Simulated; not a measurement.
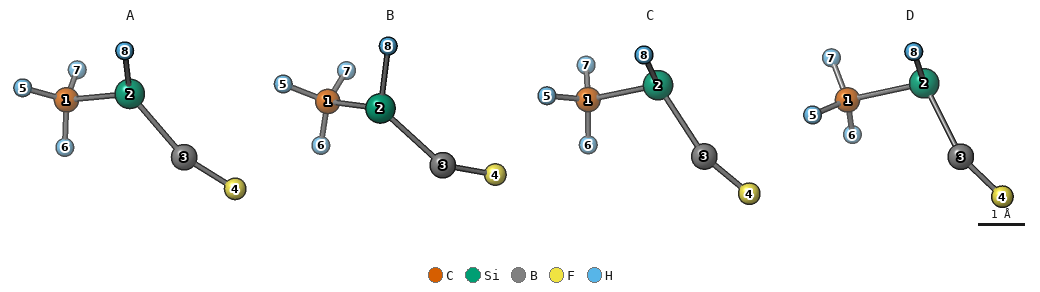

4 geometries from one relaxation of CH4BFSi, in shuffled order. A ball-and-stick model, seen from a free direction.

The run was meant to prepare an end point of a later path (torsion) calculation, from a guessed geometry; whether the relaxed structure still is that end point isn't judged here.

Level of theory: RKS PBE0/def2-SVP. (no spin polarisation; force threshold 0.015 eV/Å; at most 40 steps)

**Order the frames from highest to lowest energy.**

B, A, C, D. They are steps 0, 3, 5, 15, at +27.8 kcal/mol, +6.33 kcal/mol, +1.45 kcal/mol relative to the last. The atom that moves furthest after the best rigid fit is Si2 (1.06 Å). Largest moves by element: Si 1.06 Å, F 0.87 Å, H 0.84 Å, B 0.22 Å, C 0.07 Å. Some distances before and after: Si2–B3 1.850 → 1.911 Å, Si2–H8 1.470 → 1.509 Å, B3–F4 1.314 → 1.277 Å, C1–H5 1.087 → 1.099 Å. Among the angles between lasting bonds that change: B3–Si2–H8 122.8° → 99.1°, Si2–B3–F4 138.9° → 157.6°, C1–Si2–B3 120.2° → 110.8°. After 13 accepted moves (15 points after the start) the energy has fallen by 27.8 kcal/mol. The largest force component goes from 1.7 to 0.01 eV/Å. The line search rejected the trial steps at points 8, 12 of the run, counted from 0. The run took 41 s on 1 thread of Arm Neoverse V2 (shared host), peak memory 0.14 GiB.
